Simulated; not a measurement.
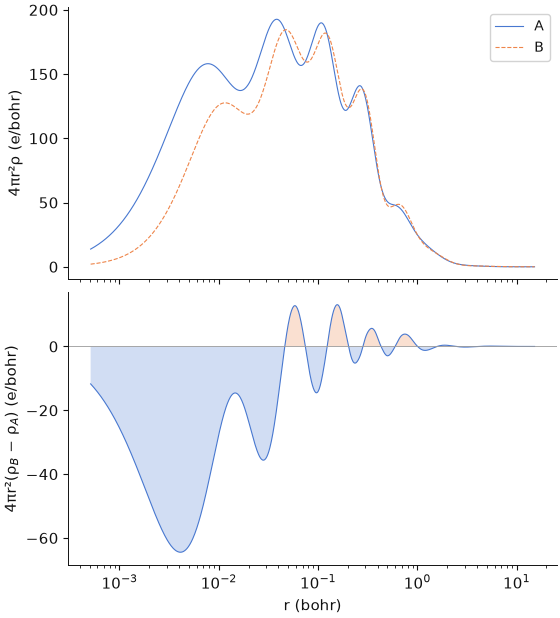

Atomic californium (Cf) in [Rn] 5f10 7s2 was computed at two levels of relativity: the Dirac run; the non-relativistic run. Computed with the in-house radial solver. Models: Dirac Kohn-Sham, BLYP, spin-unpolarised, spherical densities, finite nucleus and non-relativistic Kohn-Sham, BLYP, spin-unpolarised, spherical densities, point nucleus.

The plot shows both radial densities and the radial density of run B less that of run A; on the logarithmic r axis, areas aren't charges.

Q: Assign A and B and describe the change of the density.

Answer: A is the Dirac run; B is the non-relativistic run. B holds 2.9 electrons more than A where the difference is positive (most at r = 0.16 bohr) and 2.9 electrons fewer where it is negative (most at r = 0.0041 bohr), with no net change. Relativity draws the inner s and p1/2 density in, so the more relativistic run gains charge close to the nucleus.

Of two timed runs behind this, the shorter took 0.19 s of wall time and the longer 0.27 s, on one thread of Arm Neoverse N1. The hosts were shared, so the times are rough.
